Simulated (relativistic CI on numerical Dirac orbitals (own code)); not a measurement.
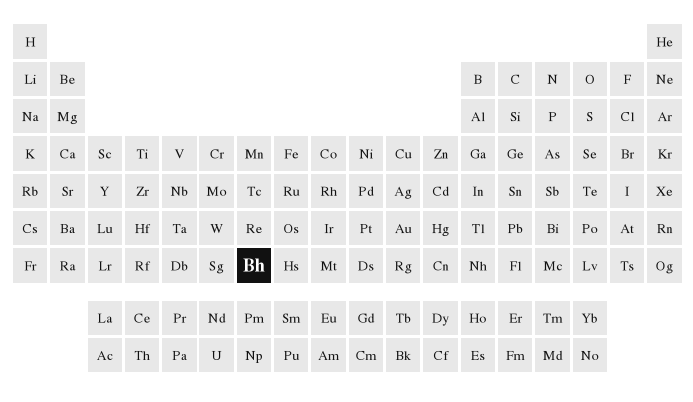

*The place of bohrium in the periodic table.*

## Relativistic CI calculation, with input and output: Bh

System: Bh.
Method: Dirac-Coulomb-Breit CI, KLI orbitals optimised for each configuration, model QED (radiative potential, 1s self-energy scaled to tabulated hydrogen-like ionisation energies), numerical settings as typed (relativistic CI on numerical Dirac orbitals, in-house).

**Input file**
```
atom Bh  Z=107  charge=2  electrons=105
nucleus A=270  rms_radius_fm=5.9733
hamiltonian dirac-coulomb  breit=on  qed=on  c_scale=1
orbitals kli  potential=per-configuration
slater_scale 1
correlation none
mixing on
grid step=0.0125 r_max=323.6
scf mixing=0.4 start=green max_iterations=89 tolerance=2e-08 node_fill=0.05
configurations
  [Rn] 5f14 6d5 7s2
  [Rn] 5f14 6d6 7s
end
```

Hardware: 1 CPU thread, shared host.

The run was one of a batch that the task file lists, launched with:
```bash
python <driver script> task.json out
```

The program writes its results to a structured record and prints no log; tables and figures of this report are taken from that record.

**Outcome**

```tsv
quantity	value
outcome	refused by the program
```

**Diagnosis**

The input is odd on purpose: charge. The program refused the input; the driver noted: configuration [Rn] 5f14 6d5 7s2 has 107 electrons, the ion has 105.
